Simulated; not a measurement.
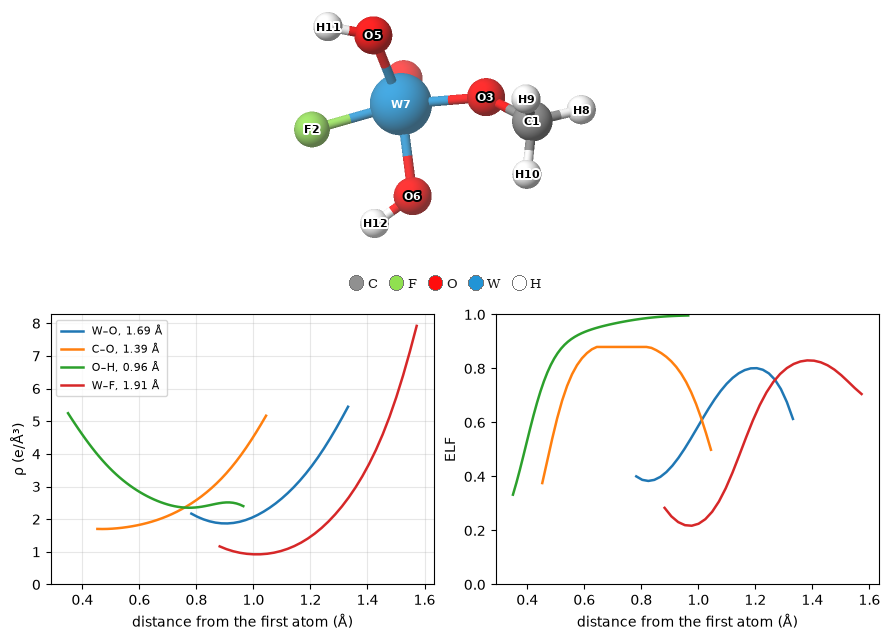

Figure. CH5FO4W. Electron density and ELF along straight lines between neighbouring atoms. The curves leave out the atomic cores. The structure is drawn too.

Geometry: PBE0-D4/def2-SVP; core potentials replace the inner electrons of W.

The calculation used an electronic-structure code, isolated molecule in a Gaussian basis; Kohn-Sham density functional theory, functional PBE0.

The calculation's input:

```
crystal:
  periodic: [false, false, false]
  atoms:
    - {symbol: C, position_ang: [0.260677, -1.013094, 1.811995]}
    - {symbol: F, position_ang: [0.214127, 1.490184, -2.203597]}
    - {symbol: O, position_ang: [-0.481395, -0.670002, 0.685073]}
    - {symbol: O, position_ang: [-2.159752, 0.600155, -1.123164]}
    - {symbol: O, position_ang: [0.169032, -1.020497, -1.920847]}
    - {symbol: O, position_ang: [0.193316, 1.777422, 0.265235]}
    - {symbol: W, position_ang: [-0.508298, 0.378973, -0.833799]}
    - {symbol: H, position_ang: [-0.404413, -1.452893, 2.570298]}
    - {symbol: H, position_ang: [1.041019, -1.745850, 1.548047]}
    - {symbol: H, position_ang: [0.739158, -0.107891, 2.224142]}
    - {symbol: H, position_ang: [0.477769, -0.859948, -2.820255]}
    - {symbol: H, position_ang: [0.535862, 2.568142, -0.169028]}
basis:
  gaussian:
    orbitals: def2-SVPD
magnetization:
  spin_polarized: false
hamiltonian:
  xc: {name: PBE0}
output: {forces: true, orbitals: {seedname: orbitals}}
```

Command:

```sh
dft run input.yaml --threads 2 --pin off --max-ram 6090MiB --events-out events.jsonl --progress --plain --runs-dir runs
```

> What can be read from the curves?

W–O (1.69 Å): ρ is about 1.9 e/Å³ halfway; the ELF peaks at about 0.80 in the valence shell of O, 0.5 Å from its nucleus, and drops to about 0.40 between the two atoms.
C–O (1.39 Å): ρ at the midpoint is about 2.1 e/Å³, with its minimum of 1.7 e/Å³ about 0.5 Å from C; the ELF peaks at about 0.90 between the atoms (a polar covalent bond).
O–H (0.96 Å): ρ is about 3.7 e/Å³ halfway; the ELF climbs to about 1 towards the hydrogen, as it does in any bond to H; an ordinary covalent bond to hydrogen.
W–F (1.91 Å): the density is about 0.97 e/Å³ at the midpoint; the ELF peaks at about 0.85 in the valence shell of F, 0.5 Å from its nucleus, and drops to about 0.20 between the two atoms.

Time and hardware: the run behind this (12 atoms in its input) needed 12 s of wall time on 2 threads of Arm Neoverse V2. The host was shared, and the program was a development build.
